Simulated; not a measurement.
## BeFe3: single-point calculation

BeFe3 (Pm-3m, 4 atoms in the cell), computed with DFT, PBE, plane waves, PAW, spin-polarised.

The structure was made by swapping elements on the sites of another compound; it need not be a known phase. Figures and captions count atoms from 1; the log counts them from 0 in places.

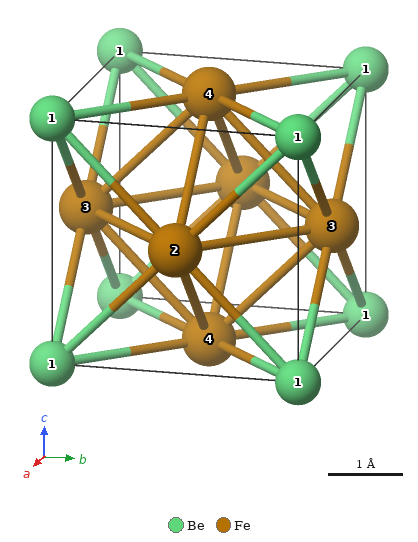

Fig. 1: The structure as given in the input (ball-and-stick view of the cell of the calculation, seen slightly off an axis; atoms are numbered from 1 in the order of the input). Near neighbours in the crystal (not all of them lie inside the picture): Be has 12 Fe at 2.46 Å; Fe has 4 Be at 2.46 Å and 8 Fe at 2.46 Å.

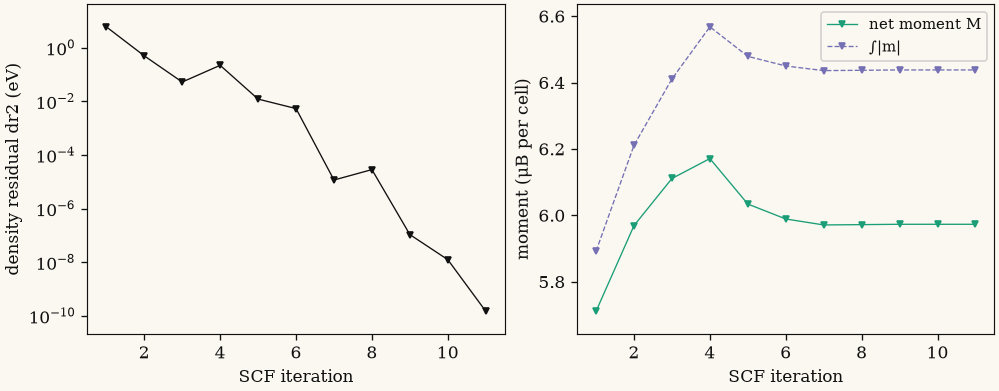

Fig. 2: Convergence of the self-consistent field: density residual dr2 and magnetic moment against the SCF iteration. The residual falls unevenly and jumps up by a factor of two or more 2 times on the way down. The net moment goes from 5.7 to 6.0 μB per cell.

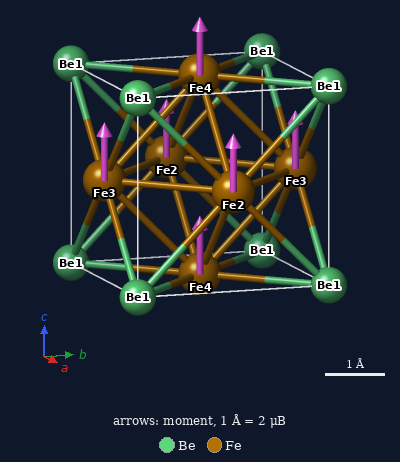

Fig. 3: Magnetic moments of the sites as pink arrows (ball-and-stick view of the cell of the calculation, seen slightly off an axis; atoms are numbered from 1 in the order of the input); small moments hardly show. The run is collinear, so the axis drawn is arbitrary. Site moments: all 3 Fe atoms (2.04 μB); Be1 (−0.14 μB). They are counted near the atoms and needn't add up to the moment of the cell.

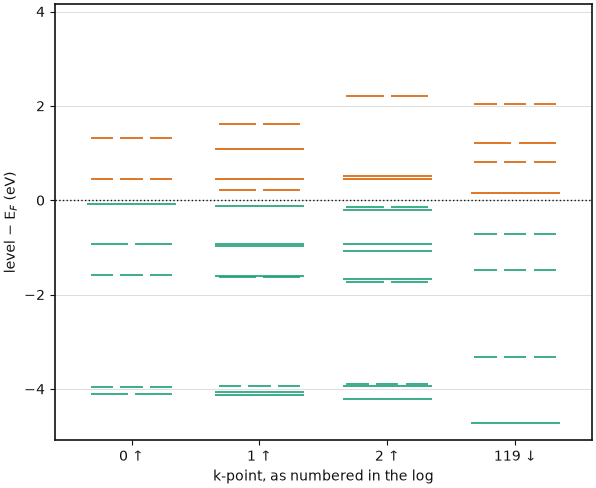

Fig. 4: Kohn–Sham levels near the Fermi level (dotted) at the few k-points that the log prints; levels within 0.02 eV of each other stand side by side. The system is metallic on the full mesh.

The input and output of the run follow.

Input
```yaml
crystal:
  lattice:
    - [3.4749173782, 0.0, 0.0]
    - [0.0, 3.4749173782, 0.0]
    - [0.0, 0.0, 3.4749173782]
  atoms:
    - { symbol: Be, position: [0.0, 0.0, 0.0], spin: 0.16 }
    - { symbol: Fe, position: [0.0, 0.5, 0.5], spin: 2.27 }
    - { symbol: Fe, position: [0.5, 0.0, 0.5], spin: 2.27 }
    - { symbol: Fe, position: [0.5, 0.5, 0.0], spin: 2.27 }
basis:
  ecutwfc: 420
kpoints:
  mp_grid: { grid: [14, 14, 14] }
hamiltonian:
  xc: pbe
scf:
  occupations: { method: gaussian, width: 0.1 }
output:
  forces: true
  eigenvalues: true
  stress: true
magnetization:
  spin_polarized: true
```

Launched with:
```bash
dft run input.yaml --threads 1 --pin off --max-ram 2560MiB --backend cpu --events-out ev --progress --plain --runs-dir out
```

The program's output
```
Engine: dft, aarch64-unknown-linux-gnu
Pseudopotentials: kind: paw
Pseudopotential: Be, paw, valence charge 2, recommended cutoff 420 eV (normal), Be.paw
Pseudopotential: Fe, paw, valence charge 16, recommended cutoff 420 eV (normal), Fe.paw
Functional definition: PBE
  parameter kappa = 0.804
  parameter beta = 0.06672455060314922
  exchange = pbe_x(kappa = kappa, mu = beta*pi^2/3)
  correlation = pbe_c(beta = beta)
Crystal: 4 atoms, lattice volume = 41.960 Å³
Basis set: ecut = 420 eV, 799 PW (Γ), exchange–correlation on 48×48×48 points (8 copies of the dense FFT grid, shifted against one another)
Bands: 35, of which v1, the nominal top of the filled ones, is band 25 counted from 1 (24 counted from 0)
Symmetry: 48 space group operations
Space group: Pm-3m (ITA 221), of the structure as read, at distance tolerance 3.5e-5 Å
Magnetic group: BNS 221.92 (UNI 1594), of the structure as read, at distance tolerance 3.5e-5 Å
k-points: 120 of 2744
Non-local potential: Be, projectors of the file, l = 0: 2, l = 1: 2, l = 2: 1
Non-local potential: Fe, projectors of the file, l = 0: 3, l = 1: 2, l = 2: 3, l = 3: 1
PAW form: soft (Blöchl's): semilocal exchange-correlation on the pseudo side does not see the compensation charge
PAW one-centre angular grid: Be, 110 points (default); XC on 64 Gauss nodes
PAW one-centre angular grid: Fe, 590 points (default); XC on 64 Gauss nodes
Initial density: superposition of atomic densities (chi_scale 0.1, normalization cell)
Starting moments: Σ|m| = 6.97 μB on 4 of 4 sites
Initial wavefunctions: pseudopotential atomic-orbital guess
Functional: x = pbe(κ = 0.804, μ = 0.2195149727645171), c = pbe(β = 0.06672455060314922)
SCF iter   1: F=—  HF=-13535.006780 eV  |F-HF|=—  |Δ(HF+E_count)|=         —  Δρ=8.65e-2 (↑8.65e-2 ↓6.68e-2)  dr2=6.01e0  dr2_m=3.97e-1  M=5.711 μB ∫|m|=5.892 μB  β_m=0.30  ethr=3.10e-3  ⟨swp⟩=5.2  Hψ=30533  notcnv=0
Mixer restart at iter 1: flushing history
preconditioner: auto → Kerker (q_TF=auto, 2.809 Å⁻¹)  [metal: Δε(μ)=0.006 eV  Ē_g=7.282 eV  σ=0.100 eV  W_gap=0.03  n_scr=18 (ndim 8)  ℏωp=29.2 eV  f_vac=0.000  D(μ)=2.21/eV (n_scr^D=18)]
spin=Collinear: Kerker preconditioning applied to the charge; magnetization (m = ρ↑ − ρ↓) channel mixes plain (no charge-response kernel on spin).
SCF iter   2: F=—  HF=-13532.734446 eV  |F-HF|=—  |Δ(HF+E_count)|=    2.27e0  Δρ=3.44e-2 (↑1.90e-2 ↓3.44e-2)  dr2=4.97e-1  dr2_m=1.56e-1  M=5.969 μB ∫|m|=6.211 μB  β_m=0.36  ethr=3.10e-3  ⟨swp⟩=2.8  Hψ=15435  notcnv=0  defer=683
SCF iter   3: F=—  HF=-13533.315783 eV  |F-HF|=—  |Δ(HF+E_count)|=   5.81e-1  Δρ=1.76e-2 (↑1.74e-2 ↓1.76e-2)  dr2=5.24e-2  dr2_m=9.59e-2  M=6.111 μB ∫|m|=6.411 μB  β_m=0.68  ethr=9.93e-4  ⟨swp⟩=2.0  Hψ=10556  notcnv=0  defer=673
SCF iter   4: F=—  HF=-13534.298621 eV  |F-HF|=—  |Δ(HF+E_count)|=   9.83e-1  Δρ=1.97e-2 (↑1.97e-2 ↓6.10e-3)  dr2=2.20e-1  dr2_m=2.38e-2  M=6.171 μB ∫|m|=6.568 μB  β_m=0.84  ethr=1.05e-4  ⟨swp⟩=2.3  Hψ=15751  notcnv=0  defer=659
SCF iter   5: F=—  HF=-13534.414054 eV  |F-HF|=—  |Δ(HF+E_count)|=   1.15e-1  Δρ=3.19e-3 (↑1.93e-3 ↓3.19e-3)  dr2=1.21e-2  dr2_m=1.24e-3  M=6.034 μB ∫|m|=6.479 μB  β_m=0.92  ethr=1.05e-4  ⟨swp⟩=2.1  Hψ=16155  notcnv=0  defer=649
SCF iter   6: F=—  HF=-13534.415788 eV  |F-HF|=—  |Δ(HF+E_count)|=   1.73e-3  Δρ=3.87e-3 (↑3.87e-3 ↓5.45e-4)  dr2=5.36e-3  dr2_m=1.38e-3  M=5.989 μB ∫|m|=6.450 μB  β_m=0.85  ethr=2.41e-5  ⟨swp⟩=1.6  Hψ=9772  notcnv=0  defer=645
SCF iter   7: F=—  HF=-13534.414938 eV  |F-HF|=—  |Δ(HF+E_count)|=   8.50e-4  Δρ=3.11e-4 (↑2.25e-4 ↓3.11e-4)  dr2=1.16e-5  dr2_m=2.45e-5  M=5.971 μB ∫|m|=6.436 μB  β_m=0.92  ethr=1.07e-5  ⟨swp⟩=2.0  Hψ=10744  notcnv=0  defer=645
SCF iter   8: F=—  HF=-13534.414964 eV  |F-HF|=—  |Δ(HF+E_count)|=   2.58e-5  Δρ=2.65e-4 (↑2.65e-4 ↓6.17e-5)  dr2=2.84e-5  dr2_m=4.83e-6  M=5.972 μB ∫|m|=6.437 μB  β_m=0.96  ethr=2.32e-8  ⟨swp⟩=2.0  Hψ=14444  notcnv=0  defer=645
SCF iter   9: F=—  HF=-13534.414967 eV  |F-HF|=—  |Δ(HF+E_count)|=   2.64e-6  Δρ=2.54e-5 (↑2.54e-5 ↓1.18e-5)  dr2=1.07e-7  dr2_m=1.18e-7  M=5.973 μB ∫|m|=6.438 μB  β_m=0.98  ethr=2.32e-8  ⟨swp⟩=2.6  Hψ=13632  notcnv=0  defer=645
SCF iter  10: F=—  HF=-13534.414967 eV  |F-HF|=—  |Δ(HF+E_count)|=   1.30e-9  Δρ=4.73e-6 (↑4.73e-6 ↓1.61e-6)  dr2=1.24e-8  dr2_m=1.27e-9  M=5.973 μB ∫|m|=6.438 μB  β_m=0.99  ethr=2.13e-10  ⟨swp⟩=2.2  Hψ=11966  notcnv=0  defer=645
SCF iter  11: F=-13534.414967 eV  HF=-13534.414967 eV  |F-HF|=1.18e-10  |Δ(HF+E_count)|=   1.62e-9  Δρ=4.12e-7 (↑2.33e-7 ↓4.12e-7)  dr2=1.48e-10  dr2_m=6.52e-12  M=5.973 μB ∫|m|=6.438 μB  ethr=2.48e-11  ⟨swp⟩=6.0  Hψ=29368  notcnv=0
SCF 1 converged in 11 iterations: F = -13534.414967 eV  dr2 = 1.48e-10
  greatest PAW one-centre occupation: 1.001 electrons in one spin orbital (limit 2), on the Fe atom at site 3 (counted from 0), in its partial waves of l = 1
SCF converged after 11 iterations
Magnetization: 5.9733 μB (27.9867 up, 22.0133 down)
Absolute magnetization: 6.4379 μB (∫|ρ↑−ρ↓|, with the PAW one-centre terms)
Spin contamination: 0.1166 ħ² per cell (⟨S²⟩ above its minimum at these occupations)
Per-site moments (μB) at R_I (Å): [(-0.1372866026093581, 1.013569277402632), (2.0407119136931096, 1.013569277402632), (2.0407119136931104, 1.013569277402632), (2.0407119136931104, 1.013569277402632)]
Free energy (F): -13534.414967 eV
Harris-Foulkes:  -13534.414967 eV  (|F-HF|=1.18e-10)
Internal energy: -13534.395527 eV  (E = F + TS)
E sigma→0 (E₀):  -13534.405247 eV
Entropy (-TS):   -0.019439 eV (-4.860 meV/atom)
Fermi energy:    16.619622 eV
--- Per-component energies (eV) ---
  E_band       = -712.529594
  E_kinetic    = 1074.905539
  E_local      = -7150.966079  (includes V_loc(G=0)·N_el)
  E_nonlocal   = 657.180351
  E_hartree    = 3040.104409
  E_xc         = -374.324247
  E_vxc        = -477.430378  (∫ρ·V_xc dr)
  E_paw        = -4157.322653  (= ΣΔE_a)
  E_vpaw       = -896.429403  (= ΣTr[D̂ρ^β])
  E_aug_tail   = 0.002630  (compensation charges beyond the density's cutoff)
  E_ewald      = -6623.975476
  E_smearing   = -0.019439  (= −TS)
  E_closure    = -0.000000  (closes the sum)
  Σ components = -13534.414967   (vs F -13534.414967, Δ=0.00e0)
--- Forces (eV/Å), atoms counted from 1 ---
  atom   1  Be    -0.00000000     0.00000000    -0.00000000
  atom   2  Fe     0.00000000    -0.00000000    -0.00000000
  atom   3  Fe    -0.00000000    -0.00000000    -0.00000000
  atom   4  Fe     0.00000000    -0.00000000     0.00000000
  max |Σ_I F_I| component: 9.09e-29 eV/Å
--- Stress (GPa, compression-positive) ---
        0.009975       0.000000       0.000000
       -0.000000       0.009975       0.000000
        0.000000       0.000000       0.009975
  P = ⅓ Tr σ = 0.0100 GPa (0.100 kbar)
--- Band table (eV; the first three rows and the last of 240) ---
  k-point 0 ↑: bands = ["-71.5409", "-71.4388", "-71.4388", "-37.7100", "-37.7100", "-37.7100", "-37.5052", "-37.5052", "-37.5052", "-37.3493", "-37.3493", "-37.3493", "7.4903", "10.8844", "12.5117", "12.5117", "12.6603", "12.6603", "12.6603", "15.0379", "15.0379", "15.0379", "15.6936", "15.6936", "16.5300", "17.0593", "17.0593", "17.0593", "17.9303", "17.9303", "17.9303", "25.4633", "25.8046", "25.8046", "28.1721"]
  k-point 1 ↑: bands = ["-71.5397", "-71.4400", "-71.4389", "-37.7074", "-37.7074", "-37.7060", "-37.5060", "-37.5060", "-37.5055", "-37.3540", "-37.3511", "-37.3511", "7.5556", "10.9191", "12.4881", "12.5566", "12.6771", "12.6771", "12.6771", "14.9938", "14.9938", "15.0176", "15.6535", "15.6940", "16.4989", "16.8398", "16.8398", "17.0594", "17.7045", "18.2295", "18.2295", "25.5006", "25.7943", "26.0150", "28.1085"]
  k-point 2 ↑: bands = ["-71.5364", "-71.4433", "-71.4388", "-37.6999", "-37.6999", "-37.6941", "-37.5083", "-37.5083", "-37.5062", "-37.3678", "-37.3565", "-37.3565", "7.7495", "11.0186", "12.4120", "12.6880", "12.7255", "12.7255", "12.7258", "14.8763", "14.8763", "14.9589", "15.5368", "15.6941", "16.4075", "16.4774", "16.4774", "17.0596", "17.1332", "18.8221", "18.8221", "25.5295", "25.7644", "26.4995", "27.8465"]
  k-point 119 ↓: bands = ["-69.0888", "-69.0888", "-69.0888", "-35.5694", "-35.3547", "-35.3547", "-35.3547", "-35.0618", "-35.0618", "-35.0164", "-35.0164", "-35.0164", "11.8891", "13.2863", "13.2863", "13.2863", "15.1480", "15.1480", "15.1480", "15.9140", "15.9140", "15.9140", "16.7764", "17.4289", "17.4289", "17.4289", "17.8315", "17.8315", "18.6663", "18.6663", "18.6663", "22.7510", "23.9732", "23.9732", "23.9732"]
```

Key numbers

```tsv
quantity	value
outcome	converged
space group (tolerance 0.01 Å)	Pm-3m (221)
electrons treated	50
free energy	−13534.4150 eV
Fermi energy	16.620 eV
gap on the k-point mesh	none (metallic)
net moment of the cell	5.97 μB
integrated absolute moment	6.44 μB
pressure	0.01 GPa
largest force (length of the vector)	under 0.001 eV/Å
hardware	1 thread of Arm Neoverse V2, 112 GiB of memory available, shared host
wall time	23 s
peak memory	0.54 GiB
```
